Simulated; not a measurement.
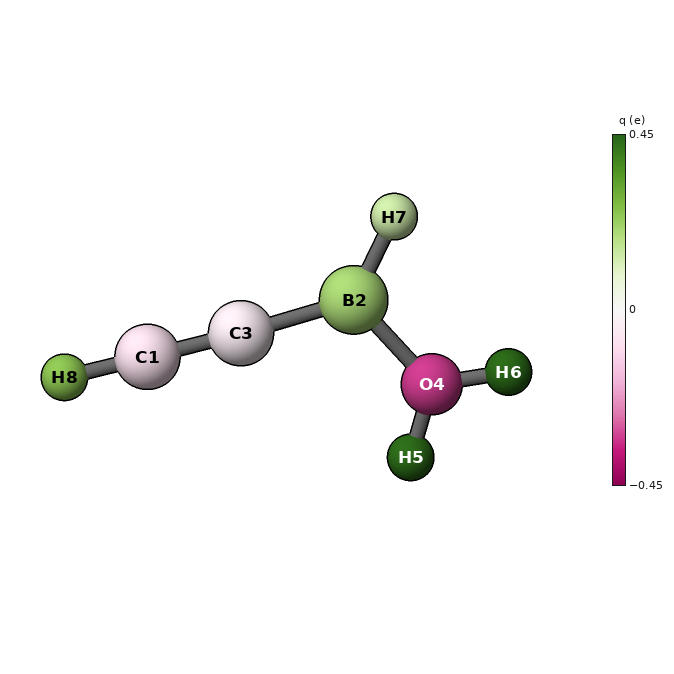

Atoms are coloured by their Mulliken charges. State: charge +1, singlet. The geometry was computed by an optimisation with PBE0-D4/def2-TZVP. No frequency run is at hand to confirm it as a minimum. Level of theory: RKS PBE0-D4/def2-TZVP.

Question: Which atom carries the highest charge (most positive or least negative)?

Answer: H5, H6 (0.43 e).

Question: And the lowest?

Answer: O4 (−0.33 e).

List the Mulliken charges.

| atom | value (e) |
| --- | --- |
| C1 | −0.07 |
| B2 | 0.20 |
| C3 | −0.04 |
| O4 | −0.33 |
| H5 | 0.43 |
| H6 | 0.43 |
| H7 | 0.14 |
| H8 | 0.24 |

Mulliken values depend strongly on the basis set and can even reverse the polarity of a bond.

The PBE0-D4/def2-TZVP run behind this (8 atoms in its input) needed 22 s (wall time) on 2 threads of Arm Neoverse V1. The host was shared, and the program was a development build.
